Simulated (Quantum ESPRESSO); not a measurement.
# Thickness dependence of 1T-TiS2, part 5 of 7

Aim: screening, gap and ionisation potential of 1T-TiS2 against the number of layers.

Quantum ESPRESSO 7.5; plane-wave DFT, PBE, GBRV ultrasoft pseudopotentials.

So far. Step 7 (Electrostatic potential, 1 layer): The slope in the vacuum is 0.100 eV/Å for an applied 0.10 V/Å, as it should be. Step 8 (Band structure, 1 layer: no field): By band count these two levels touch or overlap: there is no gap, and they are no band edges.

### 10. Variable-cell relaxation, 2 layers

Level of this step: plane-wave DFT, PBE-D3(BJ), GBRV ultrasoft pseudopotentials (Quantum ESPRESSO 7.5).

System of this step: 1T-TiS2, 2 layers, AA stacking. The cell holds 6 atoms: 4 S and 2 Ti. Cell: a = 3.410 Å, b = 3.410 Å, c = 26.528 Å, α = 90.0°, β = 90.0°, γ = 120.0°. It derives from TiS2. Vacuum lies along c.

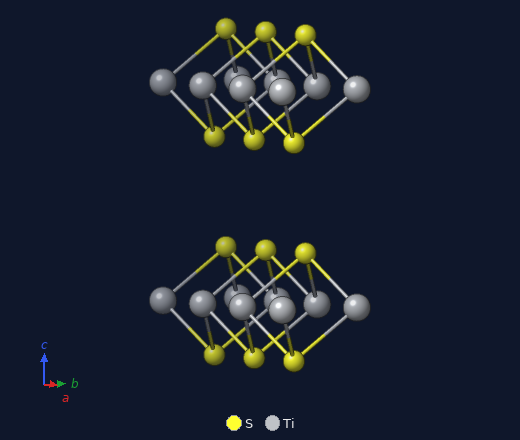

The cell of this step (sulfur yellow, titanium light grey). 3×1×1 cells are drawn. Some periodic images of atoms are drawn too.

n2.relax.in

```
&control
  prefix = 'n2.relax'
  outdir = './out'
  pseudo_dir = './pseudo'
  nstep = 50
  forc_conv_thr = 0.0004
  calculation = 'vc-relax'
  etot_conv_thr = 1e-06
/
&system
  ibrav = 0
  nat = 6
  ntyp = 2
  ecutwfc = 50
  ecutrho = 250
  vdw_corr = 'grimme-d3'
  dftd3_version = 4
  occupations = 'smearing'
  smearing = 'fd'
  degauss = 0.004
/
&electrons
  conv_thr = 1e-09
  mixing_beta = 0.4
  electron_maxstep = 120
  mixing_mode = 'plain'
/
&ions
/
&cell
  cell_dofree = '2Dxy'
  press_conv_thr = 0.3
/
ATOMIC_SPECIES
  S   32.0600  s_pbe_v1.4.uspp.F.UPF
  Ti  47.8670  ti_pbe_v1.4.uspp.F.UPF
CELL_PARAMETERS angstrom
  3.41000000000000 0.00000000000000 0.00000000000000
  -1.70500000000000 2.95314662690494 0.00000000000000
  0.00000000000000 0.00000000000000 26.52776578450624
ATOMIC_POSITIONS crystal
  S   0.666666666667 0.333333333333 0.320418993030
  Ti  0.000000000000 0.000000000000 0.379110006015
  S   0.333333333333 0.666666666667 0.437801019000
  S   0.666666666667 0.333333333333 0.562198981000
  Ti  0.000000000000 0.000000000000 0.620889993985
  S   0.333333333333 0.666666666667 0.679581006970
K_POINTS automatic
  12 12 1 0 0 0
```

The run is started by

```bash
$ OMP_NUM_THREADS=1 mpirun -n 4 pw.x -nk 4 -in n2.relax.in > n2.relax.out
```

Output:

```text
[banner, memory and clock lines left out]
Program PWSCF v.7.5 starts

          URL

     Message from routine setup:
     using ibrav=0 with symmetry is DISCOURAGED, use correct ibrav instead

     G-vector sticks info

     bravais-lattice index     =            0
     lattice parameter (alat)  =       6.4440  a.u.
     unit-cell volume          =    1802.7548 (a.u.)^3
     number of atoms/cell      =            6
     number of atomic types    =            2
     number of electrons       =        48.00
     number of Kohn-Sham states=           29
     kinetic-energy cutoff     =      50.0000  Ry
     charge density cutoff     =     250.0000  Ry
     scf convergence threshold =      1.0E-09
     mixing beta               =       0.4000
     number of iterations used =            8  plain     mixing
     energy convergence thresh.=      1.0E-06
     force convergence thresh. =      4.0E-04
     press convergence thresh. =      3.0E-01
     Exchange-correlation=  SLA  PW   PBX  PBC
                           (   1   4   3   4   0   0   0)
     nstep                     =           50

     celldm(1)=   6.443966  celldm(2)=   0.000000  celldm(3)=   0.000000
     celldm(4)=   0.000000  celldm(5)=   0.000000  celldm(6)=   0.000000

     crystal axes: (cart. coord. in units of alat)
               a(1) = (   1.000000   0.000000   0.000000 )
               a(2) = (  -0.500000   0.866025   0.000000 )
               a(3) = (   0.000000   0.000000   7.779403 )

     reciprocal axes: (cart. coord. in units 2 pi/alat)
               b(1) = (  1.000000  0.577350 -0.000000 )
               b(2) = (  0.000000  1.154701  0.000000 )
               b(3) = (  0.000000 -0.000000  0.128545 )

     PseudoPot. # 1 for S  read from file:
     ./pseudo/s_pbe_v1.4.uspp.F.UPF
     Pseudo is Ultrasoft + core correction, Zval =  6.0
     Generated by new atomic code, or converted to UPF format
     Using radial grid of  907 points,  6 beta functions with:
                l(1) =   0
                l(2) =   0
                l(3) =   1
                l(4) =   1
                l(5) =   2
                l(6) =   2
     Q(r) pseudized with  8 coefficients,  rinner =    1.300   1.300   1.300
                                                       1.300   1.300

     PseudoPot. # 2 for Ti read from file:
     ./pseudo/ti_pbe_v1.4.uspp.F.UPF
     Pseudo is Ultrasoft + core correction, Zval = 12.0
     Generated by new atomic code, or converted to UPF format
     Using radial grid of  851 points,  6 beta functions with:
                l(1) =   0
                l(2) =   0
                l(3) =   1
                l(4) =   1
                l(5) =   2
                l(6) =   2
     Q(r) pseudized with  6 coefficients,  rinner =    1.000   1.000   1.000
                                                       1.000   1.000

     atomic species   valence    mass     pseudopotential
     S                 6.00    32.06000     S ( 1.00)
     Ti               12.00    47.86700     Ti( 1.00)

     12 Sym. Ops., with inversion, found

   Cartesian axes

     site n.     atom                  positions (alat units)
         1        S      tau(   1) = (   0.5000000   0.2886751   2.4926686  )
         2        Ti     tau(   2) = (   0.0000000   0.0000000   2.9492497  )
         3        S      tau(   3) = (  -0.0000000   0.5773503   3.4058308  )
         4        S      tau(   4) = (   0.5000000   0.2886751   4.3735727  )
         5        Ti     tau(   5) = (   0.0000000   0.0000000   4.8301538  )
         6        S      tau(   6) = (  -0.0000000   0.5773503   5.2867348  )

     DFT-D3 Dispersion Correction (3-body terms):
       Reference C6 values for interpolation:

         atom   Coordination number   C6
         S          0.000           268.01
         S          0.995           261.99
         S          1.990           251.62
         Ti         0.000          2723.84
         Ti         1.830           604.00
         Ti         3.868           643.18

       Values used:

         atom   Coordination number  R0_AB[au]  C6      C8
         S          3.174            3.128    251.62  12327.26
         Ti         7.749            3.557    643.18  76289.64
         S          3.208            3.128    251.62  12327.25
         S          3.208            3.128    251.62  12327.25
         Ti         7.749            3.557    643.18  76289.64
         S          3.174            3.128    251.62  12327.26

         Molecular C6 ( Ry / a.u.^6 ) =     12928.38

     number of k points=    19  Fermi-Dirac smearing, width (Ry)=  0.0040
                       cart. coord. in units 2pi/alat
        k(    1) = (   0.0000000   0.0000000   0.0000000), wk =   0.0138889
        k(    2) = (   0.0000000   0.0962250   0.0000000), wk =   0.0833333
        k(    3) = (   0.0000000   0.1924501   0.0000000), wk =   0.0833333
        k(    4) = (   0.0000000   0.2886751   0.0000000), wk =   0.0833333
        k(    5) = (   0.0000000   0.3849002   0.0000000), wk =   0.0833333
        k(    6) = (   0.0000000   0.4811252   0.0000000), wk =   0.0833333
        k(    7) = (   0.0000000  -0.5773503   0.0000000), wk =   0.0416667
        k(    8) = (   0.0833333   0.1443376   0.0000000), wk =   0.0833333
        k(    9) = (   0.0833333   0.2405626   0.0000000), wk =   0.1666667
        k(   10) = (   0.0833333   0.3367877   0.0000000), wk =   0.1666667
        k(   11) = (   0.0833333   0.4330127   0.0000000), wk =   0.1666667
        k(   12) = (   0.0833333   0.5292377   0.0000000), wk =   0.1666667
        k(   13) = (   0.1666667   0.2886751   0.0000000), wk =   0.0833333
        k(   14) = (   0.1666667   0.3849002   0.0000000), wk =   0.1666667
        k(   15) = (   0.1666667   0.4811252   0.0000000), wk =   0.1666667
        k(   16) = (   0.1666667   0.5773503   0.0000000), wk =   0.0833333
        k(   17) = (   0.2500000   0.4330127   0.0000000), wk =   0.0833333
        k(   18) = (   0.2500000   0.5292377   0.0000000), wk =   0.1666667
        k(   19) = (   0.3333333   0.5773503   0.0000000), wk =   0.0277778

     Dense  grid:   120193 G-vectors     FFT dimensions: (  36,  36, 256)

     Smooth grid:    86319 G-vectors     FFT dimensions: (  30,  30, 225)

     Check: negative core charge=   -0.000002

     Initial potential from superposition of free atoms

     starting charge      45.9998, renormalised to      48.0000

     negative rho (up, down):  3.319E-03 0.000E+00
     Starting wfcs are   36 randomized atomic wfcs

     per-process dynamical memory:   124.7 Mb

     Self-consistent Calculation

[...]
0.4920   0.6416   1.6604   1.7036   1.9928

          k = 0.0839 0.5330 0.0000 ( 10766 PWs)   bands (ev):

   -57.4693 -57.4693 -33.8028 -33.8028 -33.7047 -33.7047 -33.6929 -33.6929
   -12.1043 -11.9881 -11.8174 -11.7664  -5.1115  -5.0636  -4.2104  -3.8633
    -2.8787  -2.7385  -2.7102  -2.6456  -2.0497  -1.7591  -1.6057  -1.5066
     0.4152   0.5755   1.6915   1.7056   2.0290

          k = 0.1678 0.2907 0.0000 ( 10727 PWs)   bands (ev):

   -57.4743 -57.4743 -33.7489 -33.7489 -33.7042 -33.7041 -33.6936 -33.6936
   -12.7822 -12.5891 -12.0845 -11.9168  -4.2970  -3.8943  -3.7129  -3.5348
    -3.2196  -2.9467  -2.4847  -2.3385  -1.9335  -1.9096  -1.0678  -0.8596
     0.8944   0.9873   1.4133   1.5682   1.9680

          k = 0.1678 0.3876 0.0000 ( 10750 PWs)   bands (ev):

   -57.4714 -57.4714 -33.7728 -33.7728 -33.7080 -33.7080 -33.6971 -33.6970
   -12.4109 -12.2381 -11.9537 -11.8463  -4.3964  -4.1967  -4.0195  -3.8402
    -3.2699  -2.7614  -2.6840  -2.6321  -2.2625  -2.1913  -1.4416  -1.2651
     0.9083   1.0237   1.5128   1.7017   1.9731

          k = 0.1678 0.4845 0.0000 ( 10769 PWs)   bands (ev):

   -57.4693 -57.4693 -33.7898 -33.7898 -33.7179 -33.7179 -33.6929 -33.6929
   -12.1086 -11.9722 -11.8334 -11.7865  -4.7499  -4.6928  -4.2039  -3.9284
    -2.9814  -2.8423  -2.8019  -2.6256  -2.3751  -2.2286  -1.8644  -1.6046
     0.8571   1.0111   1.6483   1.7593   1.9262

          k = 0.1678 0.5814 0.0000 ( 10768 PWs)   bands (ev):

   -57.4685 -57.4685 -33.7959 -33.7959 -33.7216 -33.7216 -33.6913 -33.6913
   -11.9917 -11.8968 -11.7723 -11.7461  -4.9348  -4.9105  -4.1986  -3.9366
    -2.9469  -2.9021  -2.7458  -2.7007  -2.3623  -2.1762  -2.0408  -1.7260
     0.8150   0.9752   1.7503   1.7516   1.9197

          k = 0.2518 0.4361 0.0000 ( 10785 PWs)   bands (ev):

   -57.4693 -57.4693 -33.7810 -33.7810 -33.7267 -33.7267 -33.6929 -33.6929
   -12.1105 -11.9635 -11.8411 -11.7976  -4.4100  -4.4092  -4.2380  -4.0478
    -3.1383  -2.9980  -2.8835  -2.6476  -2.5921  -2.3759  -1.7320  -1.7214
     1.1684   1.1767   1.5539   1.7837   1.8774

          k = 0.2518 0.5330 0.0000 ( 10774 PWs)   bands (ev):

   -57.4681 -57.4681 -33.7821 -33.7821 -33.7413 -33.7412 -33.6904 -33.6904
   -11.9242 -11.8347 -11.7516 -11.7463  -4.5597  -4.5414  -4.2178  -4.0366
    -3.4863  -3.3745  -2.7547  -2.6318  -2.5148  -2.2520  -2.1042  -1.9855
     1.1662   1.2443   1.6752   1.8164   1.8443

          k = 0.3357 0.5814 0.0000 ( 10809 PWs)   bands (ev):

   -57.4676 -57.4676 -33.7648 -33.7648 -33.7643 -33.7643 -33.6895 -33.6895
   -11.8312 -11.8312 -11.7140 -11.7140  -4.2811  -4.2811  -4.1232  -4.0523
    -4.0523  -3.8674  -2.7255  -2.4261  -2.4261  -2.3961  -2.2008  -2.2008
     1.3032   1.3140   1.7125   1.7125   1.8794

     the Fermi energy is     0.1085 ev

!    total energy              =    -335.60516035 Ry
     estimated scf accuracy    <          2.5E-11 Ry
     smearing contrib. (-TS)   =      -0.00053346 Ry
     internal energy E=F+TS    =    -335.60462688 Ry

     The total energy is F=E-TS. E is the sum of the following terms:
     one-electron contribution =   -2631.34935554 Ry
     hartree contribution      =    1318.20727317 Ry
     xc contribution           =     -69.87573670 Ry
     ewald contribution        =    1047.55455753 Ry
     DFT-D3 Dispersion         =      -0.14136534 Ry

     convergence has been achieved in  14 iterations

     negative rho (up, down):  2.892E-03 0.000E+00

     Forces acting on atoms (cartesian axes, Ry/au):

     atom    1 type  1   force =     0.00000000    0.00000000   -0.00512965
     atom    2 type  2   force =     0.00000000    0.00000000   -0.00049602
     atom    3 type  1   force =    -0.00000000    0.00000000    0.00730873
     atom    4 type  1   force =    -0.00000000   -0.00000000   -0.00730873
     atom    5 type  2   force =     0.00000000   -0.00000000    0.00049602
     atom    6 type  1   force =     0.00000000    0.00000000    0.00512965

     Total force =     0.012647     Total SCF correction =     0.000023

     Computing stress (Cartesian axis) and pressure

     negative rho (up, down):  2.892E-03 0.000E+00
          total   stress  (Ry/bohr**3)                   (kbar)     P=        0.27
  -0.00001049  -0.00000000   0.00000000           -1.54       -0.00        0.00
   0.00000000  -0.00001049   0.00000000            0.00       -1.54        0.00
   0.00000000   0.00000000   0.00002639            0.00        0.00        3.88

     Energy error            =      5.7E-04 Ry
     Gradient error          =      7.3E-03 Ry/Bohr
     Cell gradient error     =      1.5E+00 kbar

     number of scf cycles    =  22
     number of bfgs steps    =  21

     enthalpy           old  =    -335.6045899310 Ry
     enthalpy           new  =    -335.6051603460 Ry

     CASE: enthalpy          _new < enthalpy          _old

     new trust radius        =       0.0485150310 bohr
     new conv_thr            =       0.0000000002 Ry

     new unit-cell volume =   1757.11425 a.u.^3 (   260.37747 Ang^3 )
     density =      1.42838 g/cm^3

CELL_PARAMETERS (angstrom)
   3.366557584  -0.000000000   0.000000000
  -1.683278792   2.915524391   0.000000000
   0.000000000   0.000000000  26.527765785

ATOMIC_POSITIONS (crystal)
S                0.6666666667        0.3333333333        0.3393851801
Ti               0.0000000000       -0.0000000000        0.3934234242
S                0.3333333333        0.6666666667        0.4470517007
S                0.6666666667        0.3333333333        0.5529482993
Ti               0.0000000000        0.0000000000        0.6065765758
S                0.3333333333        0.6666666667        0.6606148199

     XML data file
     NEW-OLD atomic charge density approx. for the potential
     New effective cutoffs (rho, wfc):  256.18   51.29

     Check: negative core charge=   -0.000002

     negative rho (up, down):  2.863E-03 0.000E+00

     per-process dynamical memory:   130.4 Mb

     Self-consistent Calculation

     iteration #  1     ecut=    50.00 Ry     beta= 0.40
     Davidson diagonalization with overlap
     ethr =  1.00E-06,  avg # of iterations =  8.0

     negative rho (up, down):  2.852E-03 0.000E+00

     total energy              =    -335.60558947 Ry
     estimated scf accuracy    <       0.00030852 Ry

     iteration #  2     ecut=    50.00 Ry     beta= 0.40
     Davidson diagonalization with overlap
     ethr =  6.43E-07,  avg # of iterations =  5.3

     negative rho (up, down):  2.847E-03 0.000E+00

     total energy              =    -335.60552009 Ry
     estimated scf accuracy    <       0.00255012 Ry

     iteration #  3     ecut=    50.00 Ry     beta= 0.40
     Davidson diagonalization with overlap
     ethr =  6.43E-07,  avg # of iterations =  4.7

     negative rho (up, down):  2.846E-03 0.000E+00

     total energy              =    -335.60572675 Ry
     estimated scf accuracy    <       0.00002354 Ry

     iteration #  4     ecut=    50.00 Ry     beta= 0.40
     Davidson diagonalization with overlap
     ethr =  4.90E-08,  avg # of iterations =  4.7

     negative rho (up, down):  2.844E-03 0.000E+00

     total energy              =    -335.60573648 Ry
     estimated scf accuracy    <       0.00003547 Ry

     iteration #  5     ecut=    50.00 Ry     beta= 0.40
     Davidson diagonalization with overlap
     ethr =  4.90E-08,  avg # of iterations =  1.5

     negative rho (up, down):  2.843E-03 0.000E+00

     total energy              =    -335.60573532 Ry
     estimated scf accuracy    <       0.00001551 Ry

     iteration #  6     ecut=    50.00 Ry     beta= 0.40
     Davidson diagonalization with overlap
     ethr =  3.23E-08,  avg # of iterations =  2.2

     negative rho (up, down):  2.842E-03 0.000E+00

     total energy              =    -335.60573683 Ry
     estimated scf accuracy    <       0.00000092 Ry

     iteration #  7     ecut=    50.00 Ry     beta= 0.40
     Davidson diagonalization with overlap
     ethr =  1.91E-09,  avg # of iterations =  5.5

     negative rho (up, down):  2.841E-03 0.000E+00
```

Elapsed: 22 min, on 4 MPI ranks of Arm Neoverse V2, shared host; peak memory 1.1 GiB; 89 min of CPU time.

Relaxation path (22 of 27):

| step | energy less that of the first step (eV) | largest force (eV/Å) | volume (Å³) |
| --- | --- | --- | --- |
| 1 | 0.0000 | 1.5597 | 267.14 |
| 2 | -0.2205 | 1.1860 | 264.22 |
| 3 | -0.3832 | 0.7398 | 261.17 |
| 5 | -0.4644 | 0.0797 | 257.73 |
| 6 | -0.4653 | 0.0899 | 258.15 |
| 7 | -0.4664 | 0.0882 | 258.62 |
| 8 | -0.4679 | 0.0761 | 259.32 |
| 10 | -0.4705 | 0.0575 | 261.29 |
| 11 | -0.4710 | 0.0707 | 261.61 |
| 12 | -0.4718 | 0.0824 | 261.85 |
| 13 | -0.4732 | 0.0964 | 262.12 |
| 15 | -0.4789 | 0.1366 | 262.85 |
| 16 | -0.4844 | 0.1649 | 263.35 |
| 17 | -0.4928 | 0.1953 | 264.02 |
| 18 | -0.5044 | 0.2359 | 264.86 |
| 20 | -0.5227 | 0.2356 | 266.38 |
| 21 | -0.5301 | 0.2365 | 265.20 |
| 22 | -0.5379 | 0.1879 | 263.40 |
| 23 | -0.5457 | 0.0599 | 260.38 |
| 25 | -0.5470 | 0.0015 | 260.30 |
| 26 | -0.5470 | 0.0012 | 260.34 |
| 27 | -0.5469 | 0.0012 | 260.34 |

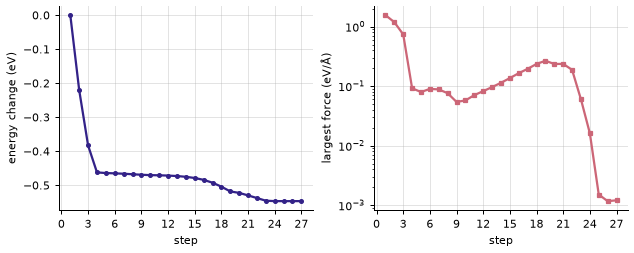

Energy and largest force along the relaxation.

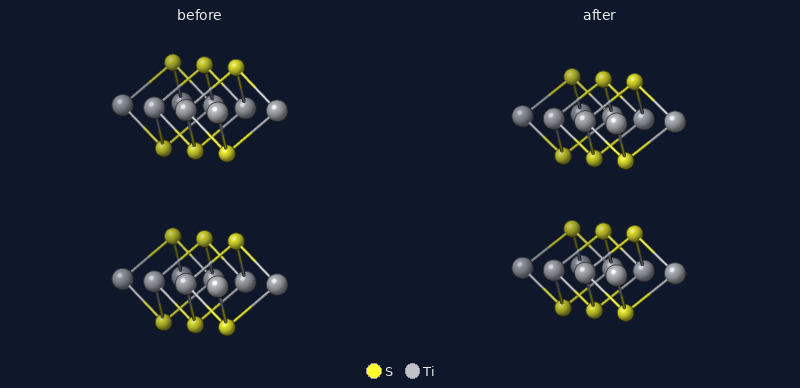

Before and after, at one scale.

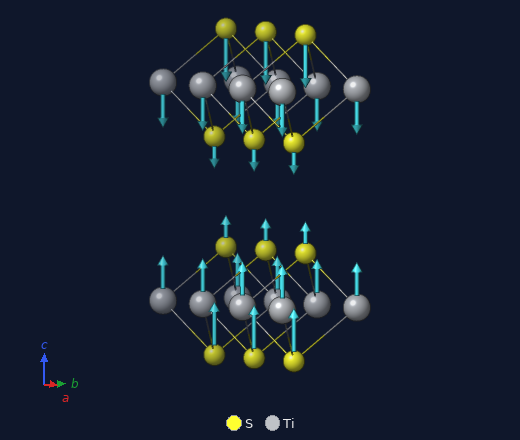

Displacements in the relaxation, exaggerated, measured against the changing cell; the longest in the cell stands for 0.53 Å. 3×1×1 cells are drawn. Some periodic images of atoms are drawn too.

| cell as run | before | after | change |
| --- | --- | --- | --- |
| a (Å) | 3.410 | 3.366 | -1.3 % |
| b (Å) | 3.410 | 3.366 | -1.3 % |

The atoms that moved most (Å, along periodic axes as changes of fractional coordinates times the final cell, across vacuum about the mean position):

| atom | dx | dy | dz | length |
| --- | --- | --- | --- | --- |
| S1 | 0.000 | 0.000 | 0.531 | 0.531 |
| S6 | 0.000 | 0.000 | -0.531 | 0.531 |
| Ti5 | 0.000 | 0.000 | -0.409 | 0.409 |
| Ti2 | 0.000 | 0.000 | 0.409 | 0.409 |
| S4 | 0.000 | 0.000 | -0.278 | 0.278 |
| S3 | 0.000 | 0.000 | 0.278 | 0.278 |

Final coordinates:

```cif
data_structure
_symmetry_space_group_name_H-M 'P 1'
_symmetry_Int_Tables_number 1
_cell_length_a 3.3663
_cell_length_b 3.3663
_cell_length_c 26.5278
_cell_angle_alpha 90.000
_cell_angle_beta 90.000
_cell_angle_gamma 120.000
_cell_volume 260.34
loop_
_atom_site_label
_atom_site_type_symbol
_atom_site_fract_x
_atom_site_fract_y
_atom_site_fract_z
_atom_site_occupancy
S1 S 0.66667 0.33333 0.34042 1
Ti2 Ti 0.00000 0.00000 0.39454 1
S3 S 0.33333 0.66667 0.44827 1
S4 S 0.66667 0.33333 0.55173 1
Ti5 Ti 0.00000 0.00000 0.60546 1
S6 S 0.33333 0.66667 0.65958 1
```

 The last row is no step: it is a fresh SCF in the final cell with a new plane-wave basis, +0 meV from the row before.

Read from the output:

```
free energy             : -4566.1499 eV
energy at zero smearing : -4566.1461 eV
Fermi energy            : 0.1666 eV
```

[end of part 5 of 7]

[Logs are printed without paths, hosts, clocks, repeated set-up lines and the standing remarks that a program may print on its own settings, such as how far it seeks lower states.]

[Hosts, paths, dates, database ids (printed as entryN), source tags and the programs' standing remarks are cut or masked in the printed files.]

[Maps of the electrostatic potential energy from the unnamed code leave out the sawtooth potential of an applied field or a dipole correction, so their vacuum need not be flat; planar profiles and work functions include it.]
